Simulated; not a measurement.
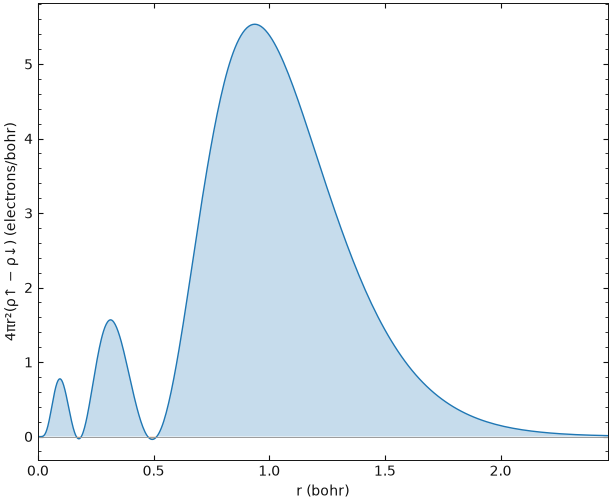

The polonium ion Po¹²⁺ in the configuration [Xe] 4f14 5d4 (high spin). The calculation used the in-house radial solver at this level: scalar-relativistic Kohn-Sham, LDA (Slater exchange, Perdew-Wang correlation), spin-polarised, spherical densities, point nucleus.

The plot shows the radial spin density.

Q: Read the plot.

Answer: The curve integrates to 4 unpaired electrons, held by 5d (+4). Its largest value, 5.53 electrons/bohr, lies near r = 0.94 bohr. Regions of the opposite sign are negligible.

The run behind this needed 0.32 s of wall time on one thread (processor not recorded).
